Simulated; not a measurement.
**Geometry relaxation of CH$_{7}$O$_{3}$Sn (part 1 of 2)**

The run: geometry relaxation of CH$_{7}$O$_{3}$Sn, multiplicity 2. Method and program: UKS PBE/def2-SVP.

It belongs to a series of runs on one base structure; here: end point B relaxed.

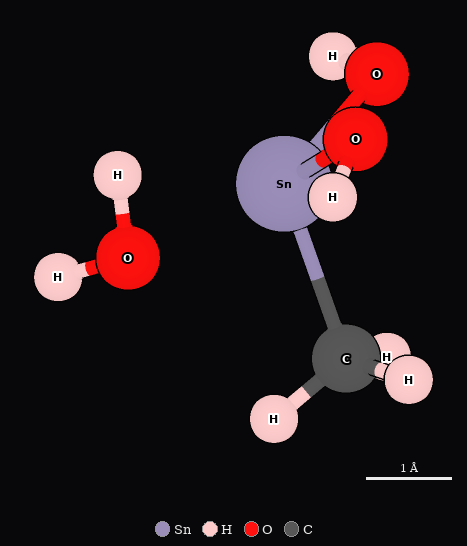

*The input geometry (ball-and-stick view, seen at a tilt). Sticks mark near contacts.*

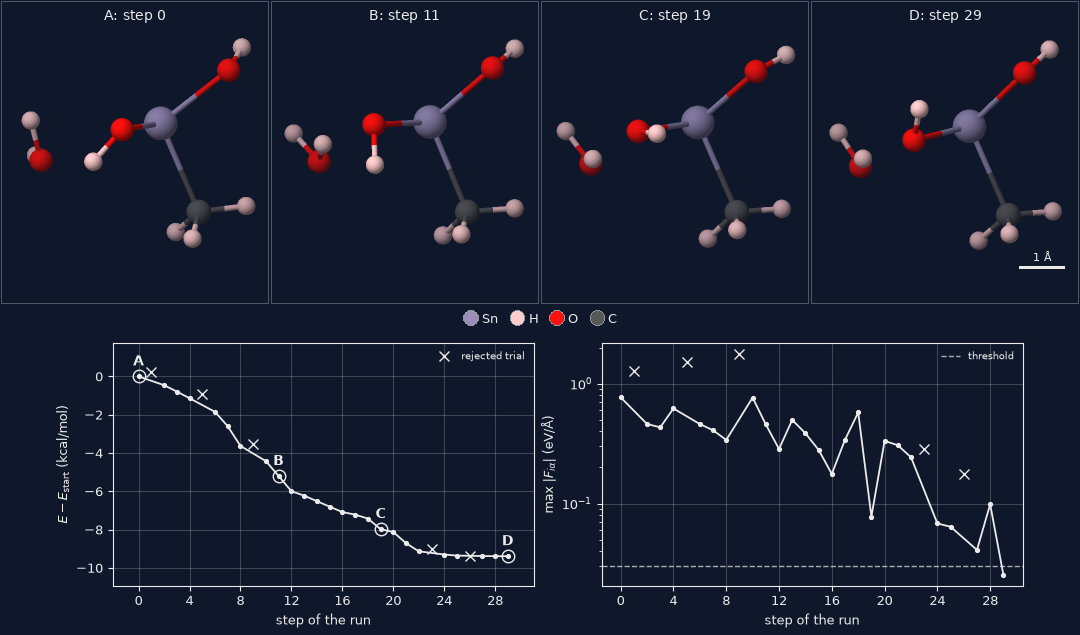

*Frames of the relaxation (ball-and-stick view, seen at a tilt) above the curves, on which the letters mark them (the first geometry is step 0 here and step 1 in the log).*

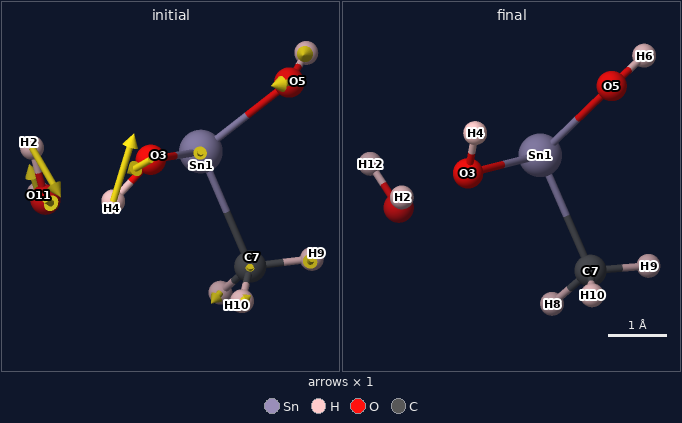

*Before (left) and after (right) the relaxation, at one scale (ball-and-stick view, seen at a tilt). The yellow arrows give the displacements, at true length.*

Over 29 geometry steps the energy falls by 9.39 kcal/mol. The largest force component goes from 0.77 to 0.026 eV/Å. The line search rejected the trial steps at points 1, 5, 9, 23, 26 (counted from 0) and went back. The largest move after the best rigid fit is that of H4, 1.27 Å. Largest moves by element: H 1.27 Å, O 0.69 Å, Sn 0.28 Å, C 0.12 Å. Distances before and after: Sn1–O3 2.037 → 2.068 Å, Sn1–C7 2.230 → 2.216 Å, O11–H12 0.990 → 0.976 Å, Sn1–O5 2.048 → 2.060 Å. Among the angles that change: O3–Sn1–C7 106.0° → 100.9°, O5–Sn1–C7 107.1° → 110.7°, O3–Sn1–O5 96.2° → 92.6°. (Atoms are counted from 1 in the order of the input.)

The input that produced these results follows, with the program's output.

### Input
```yaml
crystal:
  periodic: [false, false, false]
  atoms:
    - { symbol: Sn, position_ang: [-0.546416, 0.15525, 0.025621] }
    - { symbol: H, position_ang: [0.804809, 0.13251, 2.655218] }
    - { symbol: O, position_ang: [1.48372, 0.209692, -0.129976] }
    - { symbol: H, position_ang: [1.829562, -0.534918, 0.407733] }
    - { symbol: O, position_ang: [-0.920296, 1.461925, -1.505797] }
    - { symbol: H, position_ang: [-1.786737, 1.891003, -1.340172] }
    - { symbol: C, position_ang: [-1.161827, -1.870561, -0.675241] }
    - { symbol: H, position_ang: [-1.601794, -2.439921, 0.163831] }
    - { symbol: H, position_ang: [-1.895499, -1.736657, -1.492881] }
    - { symbol: H, position_ang: [-0.245952, -2.36727, -1.050421] }
    - { symbol: O, position_ang: [0.477406, -0.801909, 2.547254] }
    - { symbol: H, position_ang: [-0.317076, -0.809644, 3.137832] }
magnetization:
  spin_polarized: true
  initial_magnetization: 1
basis:
  gaussian: { orbitals: def2-SVP }
hamiltonian:
  xc: pbe
relax:
  f_tol: 0.03
  max_steps: 50
```

Launched with:
```bash
dft run input.yaml --threads 4 --pin off --max-ram 5120MiB --backend cpu --events-out ev --progress --plain --runs-dir out
```

### Log
```
The last accepted step is kept in [file] (removed where the run ends without a failure and the disk answers)
Engine: dft, aarch64-unknown-linux-gnu
Functional definition: PBE
  parameter kappa = 0.804
  parameter beta = 0.06672455060314922
  exchange = pbe_x(kappa = kappa, mu = beta*pi^2/3)
  correlation = pbe_c(beta = beta)
1284 factors; their error is unknown
mean field evaluation 1: about -13086.5573 eV, gradient 7.5e1 eV
mean field evaluation 2: about -12901.7476 eV, gradient 1.8e2 eV
mean field evaluation 4: about -13108.5439 eV, gradient 1.7e1 eV
mean field evaluation 8: about -13109.7622 eV, gradient 9.8e-1 eV
mean field evaluation 16: about -13109.7319 eV, gradient 6.2e-4 eV
mean field -13109.73188808 eV, -481.7737607914 hartree, gradient 3.0e-5 eV, S^2 0.752064; 0 other end points of the search recorded, 0 dependent functions left out
the calculation of the forces begins
reference -13109.73193024 eV, -481.7737623409 hartree; 30, 29 occupied and 87, 88 virtual orbitals, 1284 factors
relax step   1: F+E_penalty+E_count = -13109.73188808 eV  Δ(F+E_penalty+E_count) = +0.000e0 eV  max|allowed force component| = 7.694e-1 eV/Å  Δτ_max = 0.0000 Å  (33 SCF iters, accepted)
these checks for a lower state are left out or cut short: starts, cluster_reference, orbital_swaps, neighbouring_geometries, increment
1284 factors; their error is unknown
mean field -13109.72173846 eV, -481.7733877999 hartree, gradient 2.5e-5 eV, S^2 0.752088; 0 other end points of the search recorded, 0 dependent functions left out
[... from here on the field's lines of each further geometry are left out, up to the last ...]
relax step   2: F+E_penalty+E_count = -13109.72173846 eV  Δ(F+E_penalty+E_count) = +1.015e-2 eV  max|allowed force component| = 1.271e0 eV/Å  Δτ_max = 0.1949 Å  (33 SCF iters, rejected (line search))
relax step   3: F+E_penalty+E_count = -13109.75162215 eV  Δ(F+E_penalty+E_count) = -1.973e-2 eV  max|allowed force component| = 4.605e-1 eV/Å  Δτ_max = 0.0973 Å  (32 SCF iters, accepted)
relax step   4: F+E_penalty+E_count = -13109.76607868 eV  Δ(F+E_penalty+E_count) = -1.446e-2 eV  max|allowed force component| = 4.321e-1 eV/Å  Δτ_max = 0.0981 Å  (36 SCF iters, accepted)
relax step   5: F+E_penalty+E_count = -13109.78121687 eV  Δ(F+E_penalty+E_count) = -1.514e-2 eV  max|allowed force component| = 6.210e-1 eV/Å  Δτ_max = 0.1490 Å  (34 SCF iters, accepted)
relax step   6: F+E_penalty+E_count = -13109.77126331 eV  Δ(F+E_penalty+E_count) = +9.954e-3 eV  max|allowed force component| = 1.518e0 eV/Å  Δτ_max = 0.1950 Å  (39 SCF iters, rejected (line search))
relax step   7: F+E_penalty+E_count = -13109.81203818 eV  Δ(F+E_penalty+E_count) = -3.082e-2 eV  max|allowed force component| = 4.602e-1 eV/Å  Δτ_max = 0.0971 Å  (35 SCF iters, accepted)
relax step   8: F+E_penalty+E_count = -13109.84472973 eV  Δ(F+E_penalty+E_count) = -3.269e-2 eV  max|allowed force component| = 4.087e-1 eV/Å  Δτ_max = 0.0971 Å  (35 SCF iters, accepted)
relax step   9: F+E_penalty+E_count = -13109.88930829 eV  Δ(F+E_penalty+E_count) = -4.458e-2 eV  max|allowed force component| = 3.393e-1 eV/Å  Δτ_max = 0.1500 Å  (34 SCF iters, accepted)
relax step  10: F+E_penalty+E_count = -13109.88383948 eV  Δ(F+E_penalty+E_count) = +5.469e-3 eV  max|allowed force component| = 1.783e0 eV/Å  Δτ_max = 0.1922 Å  (39 SCF iters, rejected (line search))
relax step  11: F+E_penalty+E_count = -13109.92362053 eV  Δ(F+E_penalty+E_count) = -3.431e-2 eV  max|allowed force component| = 7.652e-1 eV/Å  Δτ_max = 0.0933 Å  (35 SCF iters, accepted)
relax step  12: F+E_penalty+E_count = -13109.95758704 eV  Δ(F+E_penalty+E_count) = -3.397e-2 eV  max|allowed force component| = 4.564e-1 eV/Å  Δτ_max = 0.1000 Å  (33 SCF iters, accepted)
relax step  13: F+E_penalty+E_count = -13109.99166090 eV  Δ(F+E_penalty+E_count) = -3.407e-2 eV  max|allowed force component| = 2.850e-1 eV/Å  Δτ_max = 0.1500 Å  (35 SCF iters, accepted)
relax step  14: F+E_penalty+E_count = -13110.00177964 eV  Δ(F+E_penalty+E_count) = -1.012e-2 eV  max|allowed force component| = 4.980e-1 eV/Å  Δτ_max = 0.2000 Å  (38 SCF iters, accepted)
relax step  15: F+E_penalty+E_count = -13110.01428596 eV  Δ(F+E_penalty+E_count) = -1.251e-2 eV  max|allowed force component| = 3.856e-1 eV/Å  Δτ_max = 0.1220 Å  (34 SCF iters, accepted)
relax step  16: F+E_penalty+E_count = -13110.02661920 eV  Δ(F+E_penalty+E_count) = -1.233e-2 eV  max|allowed force component| = 2.803e-1 eV/Å  Δτ_max = 0.0723 Å  (32 SCF iters, accepted)
relax step  17: F+E_penalty+E_count = -13110.03899415 eV  Δ(F+E_penalty+E_count) = -1.237e-2 eV  max|allowed force component| = 1.766e-1 eV/Å  Δτ_max = 0.2000 Å  (34 SCF iters, accepted)
relax step  18: F+E_penalty+E_count = -13110.04460430 eV  Δ(F+E_penalty+E_count) = -5.610e-3 eV  max|allowed force component| = 3.404e-1 eV/Å  Δτ_max = 0.1939 Å  (34 SCF iters, accepted)
relax step  19: F+E_penalty+E_count = -13110.05368472 eV  Δ(F+E_penalty+E_count) = -9.080e-3 eV  max|allowed force component| = 5.751e-1 eV/Å  Δτ_max = 0.0738 Å  (33 SCF iters, accepted)
relax step  20: F+E_penalty+E_count = -13110.07758199 eV  Δ(F+E_penalty+E_count) = -2.390e-2 eV  max|allowed force component| = 7.793e-2 eV/Å  Δτ_max = 0.2000 Å  (34 SCF iters, accepted)
relax step  21: F+E_penalty+E_count = -13110.08417495 eV  Δ(F+E_penalty+E_count) = -6.593e-3 eV  max|allowed force component| = 3.334e-1 eV/Å  Δτ_max = 0.1787 Å  (36 SCF iters, accepted)
relax step  22: F+E_penalty+E_count = -13110.10937998 eV  Δ(F+E_penalty+E_count) = -2.521e-2 eV  max|allowed force component| = 3.063e-1 eV/Å  Δτ_max = 0.2000 Å  (38 SCF iters, accepted)
relax step  23: F+E_penalty+E_count = -13110.12778199 eV  Δ(F+E_penalty+E_count) = -1.840e-2 eV  max|allowed force component| = 2.433e-1 eV/Å  Δτ_max = 0.2000 Å  (33 SCF iters, accepted)
relax step  24: F+E_penalty+E_count = -13110.12308868 eV  Δ(F+E_penalty+E_count) = +4.693e-3 eV  max|allowed force component| = 2.832e-1 eV/Å  Δτ_max = 0.1214 Å  (34 SCF iters, rejected (line search))
relax step  25: F+E_penalty+E_count = -13110.13504845 eV  Δ(F+E_penalty+E_count) = -7.266e-3 eV  max|allowed force component| = 6.823e-2 eV/Å  Δτ_max = 0.0607 Å  (31 SCF iters, accepted)
relax step  26: F+E_penalty+E_count = -13110.13746005 eV  Δ(F+E_penalty+E_count) = -2.412e-3 eV  max|allowed force component| = 6.404e-2 eV/Å  Δτ_max = 0.0798 Å  (33 SCF iters, accepted)
relax step  27: F+E_penalty+E_count = -13110.13740882 eV  Δ(F+E_penalty+E_count) = +5.123e-5 eV  max|allowed force component| = 1.757e-1 eV/Å  Δτ_max = 0.0718 Å  (32 SCF iters, rejected (line search))
relax step  28: F+E_penalty+E_count = -13110.13850629 eV  Δ(F+E_penalty+E_count) = -1.046e-3 eV  max|allowed force component| = 4.104e-2 eV/Å  Δτ_max = 0.0350 Å  (33 SCF iters, accepted)
relax step  29: F+E_penalty+E_count = -13110.13874402 eV  Δ(F+E_penalty+E_count) = -2.377e-4 eV  max|allowed force component| = 9.860e-2 eV/Å  Δτ_max = 0.0534 Å  (32 SCF iters, accepted)
the calculation of the forces begins
reference -13110.13896745 eV, -481.7887206823 hartree; 30, 29 occupied and 87, 88 virtual orbitals, 1284 factors
relax step  30: F+E_penalty+E_count = -13110.13892667 eV  Δ(F+E_penalty+E_count) = -1.826e-4 eV  max|allowed force component| = 2.552e-2 eV/Å  Δτ_max = 0.0064 Å  (27 SCF iters, accepted)
1284 factors; their error is unknown
mean field -13110.13892667 eV, -481.7887191838 hartree, gradient 2.3e-5 eV, S^2 0.752079; 1 other end points of the search recorded, 0 dependent functions left out
the calculation of the forces begins
reference -13110.13896745 eV, -481.7887206823 hartree; 30, 29 occupied and 87, 88 virtual orbitals, 1284 factors
Total energy: -13110.13896745 eV, -481.7887206823 hartree
Atom 0 at    -0.750905     0.061727     0.164475 Å, force    -0.005345    -0.001395     0.005314 eV/Å
Atom 1 at     0.860504    -0.661170     2.020260 Å, force    -0.001803     0.006958    -0.006326 eV/Å
Atom 2 at     1.290152    -0.111634     0.445264 Å, force     0.009273     0.004432    -0.000665 eV/Å
Atom 3 at     1.748132     0.654842     0.049388 Å, force    -0.004753    -0.008547     0.002366 eV/Å
Atom 4 at    -0.518245     1.389032    -1.393111 Å, force    -0.024436     0.012716    -0.005354 eV/Å
Atom 5 at    -1.353646     1.868369    -1.561466 Å, force     0.025516    -0.014764     0.006417 eV/Å
Atom 6 at    -1.244562    -1.960783    -0.594680 Å, force     0.001057     0.007947     0.000010 eV/Å
Atom 7 at    -1.432682    -2.609203     0.280020 Å, force     0.000586    -0.001282    -0.000830 eV/Å
Atom 8 at    -2.129218    -1.905495    -1.255129 Å, force     0.000861    -0.000959     0.000575 eV/Å
Atom 9 at    -0.344901    -2.289947    -1.148688 Å, force     0.000342    -0.002213    -0.000874 eV/Å
Atom 10 at     0.050232    -0.935262     2.545341 Å, force    -0.001700    -0.001813     0.003530 eV/Å
Atom 11 at    -0.054961    -0.210977     3.191327 Å, force     0.000402    -0.001081    -0.004164 eV/Å
Dipole moment:    -0.308418     0.263214     0.206482 e Å
```

### Trajectory as extended XYZ (Å, eV, eV/Å), 30 frames, from step=1 to step=30
```
12
Properties=species:S:1:pos:R:3:forces:R:3 step=1 energy=-13109.73189
Sn   -0.5464    0.1552    0.0256    0.0004   0.0031  -0.1432
H     0.8048    0.1325    2.6552   -0.1816  -0.7465  -0.1212
O     1.4837    0.2097   -0.1300    0.0134  -0.0908   0.1612
H     1.8296   -0.5349    0.4077   -0.0734   0.1009  -0.0912
O    -0.9203    1.4619   -1.5058   -0.1528   0.0640   0.0736
H    -1.7867    1.8910   -1.3402    0.1570  -0.0681  -0.0542
C    -1.1618   -1.8706   -0.6752   -0.0116  -0.0199   0.0213
H    -1.6018   -2.4399    0.1638   -0.0011  -0.0205  -0.0078
H    -1.8955   -1.7367   -1.4929    0.0155   0.0215   0.0170
H    -0.2460   -2.3673   -1.0504   -0.0005   0.0229   0.0123
O     0.4774   -0.8019    2.5473   -0.2275   0.7694   0.4650
H    -0.3171   -0.8096    3.1378    0.4624  -0.0360  -0.3328
12
Properties=species:S:1:pos:R:3:forces:R:3 step=2 energy=-13109.72174 accepted=F
Sn   -0.5869    0.1729    0.0062   -0.1270   0.0238   0.0947
H     0.9592    0.0137    2.6481   -0.6443  -1.0830  -0.2329
O     1.4456    0.2390   -0.0746    0.0906  -0.1470   0.1731
H     1.7656   -0.5548    0.4073   -0.0592   0.1340  -0.1287
O    -0.9332    1.4817   -1.5283   -0.0880   0.0359  -0.0039
H    -1.8213    1.8792   -1.4115    0.1241  -0.0614  -0.0145
C    -1.1595   -1.8683   -0.6819    0.0309  -0.0196  -0.0775
H    -1.6258   -2.4640    0.1255    0.0339   0.0703   0.0007
H    -1.8558   -1.7321   -1.5320    0.0252  -0.0293   0.0161
H    -0.2134   -2.3349   -1.0224   -0.0565  -0.0139   0.0006
O     0.4234   -0.8358    2.5521   -0.0307   1.2707   0.9147
H    -0.2781   -0.7070    3.2544    0.7010  -0.1804  -0.7423
12
Properties=species:S:1:pos:R:3:forces:R:3 step=3 energy=-13109.75162
Sn   -0.6001    0.1873    0.0210    0.1016  -0.0538  -0.1067
H     0.8429    0.0790    2.6198   -0.0747  -0.4241  -0.0901
O     1.4361    0.2573   -0.0596    0.0181  -0.1438   0.1596
H     1.7663   -0.5485    0.3955   -0.0918   0.1611  -0.0713
O    -0.9143    1.4573   -1.5517   -0.1018   0.0291   0.0826
H    -1.7705    1.9095   -1.4087    0.0606  -0.0100  -0.0594
C    -1.1599   -1.8609   -0.6616   -0.0351  -0.0087   0.0174
H    -1.6088   -2.4322    0.1716    0.0006   0.0023  -0.0088
H    -1.8737   -1.7470   -1.4994    0.0078   0.0057   0.0121
H    -0.2251   -2.3421   -1.0080    0.0131   0.0189   0.0028
O     0.4968   -0.8437    2.5536   -0.1821   0.4605   0.2610
H    -0.2699   -0.8264    3.1707    0.2839  -0.0372  -0.1990
12
Properties=species:S:1:pos:R:3:forces:R:3 step=4 energy=-13109.76608
Sn   -0.6158    0.1895    0.0044   -0.0009  -0.0072   0.0322
H     0.8926    0.0282    2.5522   -0.0962  -0.3452  -0.1120
O     1.4235    0.2857    0.0173    0.0568  -0.2654   0.1755
H     1.7367   -0.5537    0.4277   -0.1109   0.2650  -0.1366
O    -0.9159    1.4715   -1.5607   -0.0143  -0.0004   0.0192
H    -1.7786    1.9148   -1.4376    0.0217  -0.0044  -0.0257
C    -1.1614   -1.8645   -0.6654    0.0201   0.0208  -0.0291
H    -1.6106   -2.4327    0.1697    0.0094   0.0168  -0.0051
H    -1.8700   -1.7601   -1.5089    0.0116  -0.0110   0.0120
H    -0.2188   -2.3382   -1.0017   -0.0098  -0.0138  -0.0061
O     0.4671   -0.8617    2.5241   -0.2630   0.4133   0.4321
H    -0.2288   -0.7892    3.2218    0.3754  -0.0685  -0.3562
12
Properties=species:S:1:pos:R:3:forces:R:3 step=5 energy=-13109.78122
Sn   -0.6576    0.2065    0.0131   -0.0015  -0.0380  -0.0173
H     0.9232   -0.0477    2.4276   -0.1886  -0.3794  -0.0432
O     1.3843    0.3227    0.1017    0.1432  -0.5696   0.3279
H     1.6883   -0.5582    0.4441   -0.1647   0.5378  -0.2560
O    -0.9057    1.4702   -1.5767   -0.0112  -0.0066   0.0483
H    -1.7676    1.9213   -1.4820    0.0013   0.0118  -0.0345
C    -1.1541   -1.8578   -0.6648    0.0006   0.0289  -0.0143
H    -1.6014   -2.4252    0.1717    0.0077   0.0090  -0.0081
H    -1.8574   -1.7695   -1.5148    0.0165  -0.0081   0.0173
H    -0.2031   -2.3226   -0.9895   -0.0017   0.0034  -0.0041
O     0.4352   -0.9042    2.5177   -0.3126   0.5190   0.6049
H    -0.1642   -0.7458    3.2948    0.5111  -0.1083  -0.6210
12
Properties=species:S:1:pos:R:3:forces:R:3 step=6 energy=-13109.77126 accepted=F
Sn   -0.6960    0.2125    0.0271   -0.1553  -0.0180   0.0814
H     0.9617   -0.1687    2.2852   -0.5987  -0.6565   0.0670
O     1.3419    0.3514    0.2370    0.4859  -1.5179   0.3465
H     1.6487   -0.6066    0.3807   -0.3718   1.4317  -0.2853
O    -0.8934    1.4896   -1.5615   -0.0415   0.0120   0.0398
H    -1.7739    1.9138   -1.5104    0.0484  -0.0138  -0.0350
C    -1.1408   -1.8562   -0.6727    0.0420   0.0555  -0.0349
H    -1.5879   -2.4410    0.1519    0.0194   0.0311   0.0021
H    -1.8312   -1.7780   -1.5344    0.0287  -0.0118   0.0196
H    -0.1733   -2.2962   -0.9846   -0.0211  -0.0233  -0.0170
O     0.3326   -0.9176    2.5234   -0.0473   1.1287   1.1432
H    -0.0684   -0.6135    3.4012    0.6112  -0.4177  -1.3274
12
Properties=species:S:1:pos:R:3:forces:R:3 step=7 energy=-13109.81204
Sn   -0.6695    0.2014    0.0309   -0.0758  -0.0343  -0.0199
H     0.9162   -0.0827    2.3373   -0.0956  -0.2737  -0.0650
O     1.3706    0.3241    0.1752    0.1507  -0.4602   0.2362
H     1.6813   -0.5819    0.4254   -0.1246   0.4455  -0.1764
O    -0.8976    1.4777   -1.5528   -0.0174   0.0090   0.0437
H    -1.7714    1.9118   -1.4845    0.0288  -0.0074  -0.0234
C    -1.1475   -1.8571   -0.6692    0.0062   0.0260  -0.0082
H    -1.5929   -2.4308    0.1638    0.0099   0.0015  -0.0061
H    -1.8501   -1.7685   -1.5193    0.0111  -0.0056   0.0085
H    -0.1945   -2.3165   -0.9958    0.0013  -0.0003  -0.0046
O     0.4054   -0.9097    2.5187   -0.1497   0.3989   0.3622
H    -0.1301   -0.6784    3.3134    0.2550  -0.0995  -0.3470
12
Properties=species:S:1:pos:R:3:forces:R:3 step=8 energy=-13109.84473
Sn   -0.6944    0.1884    0.0500   -0.0782   0.0114   0.0313
H     0.9383   -0.1414    2.2633   -0.1815  -0.2938  -0.0825
O     1.3435    0.3304    0.2576    0.1884  -0.4087   0.1555
H     1.6778   -0.5903    0.3894   -0.1160   0.3961  -0.1280
O    -0.8810    1.4887   -1.5206   -0.0629   0.0316   0.0286
H    -1.7671    1.9043   -1.4899    0.0741  -0.0360  -0.0136
C    -1.1432   -1.8623   -0.6769    0.0181   0.0074  -0.0053
H    -1.5831   -2.4452    0.1524    0.0098  -0.0081  -0.0062
H    -1.8469   -1.7741   -1.5254    0.0007  -0.0066  -0.0051
H    -0.1874   -2.3127   -1.0079    0.0039  -0.0038  -0.0062
O     0.3585   -0.9057    2.5200    0.0261   0.3806   0.2154
H    -0.0951   -0.5906    3.3309    0.1174  -0.0702  -0.1840
12
Properties=species:S:1:pos:R:3:forces:R:3 step=9 energy=-13109.88931
Sn   -0.6975    0.1703    0.1137   -0.0320  -0.0110  -0.0550
H     0.9231   -0.2166    2.1420   -0.1322  -0.2097  -0.0960
O     1.3568    0.3085    0.3341    0.0670  -0.3393   0.1307
H     1.7076   -0.6130    0.3215   -0.0714   0.3115  -0.1139
O    -0.8536    1.5127   -1.4283   -0.1019   0.0505   0.0056
H    -1.7685    1.8639   -1.4522    0.1077  -0.0344  -0.0058
C    -1.1285   -1.8651   -0.6728    0.0197  -0.0269  -0.0079
H    -1.5391   -2.4769    0.1523    0.0184   0.0078  -0.0288
H    -1.8545   -1.7765   -1.5046    0.0372   0.0144   0.0421
H    -0.1753   -2.2980   -1.0385   -0.0267   0.0268   0.0093
O     0.2535   -0.8737    2.4840    0.0382   0.3118   0.3058
H    -0.1041   -0.4461    3.2917    0.0761  -0.1014  -0.1862
```

Run time: the PBE/def2-SVP relaxation behind this (12 atoms in its input) needed 59 s (wall time) on 4 threads of Arm Neoverse V2, with a peak memory of 0.2 GiB. The host was shared, so the time is rough. The program was a development build.
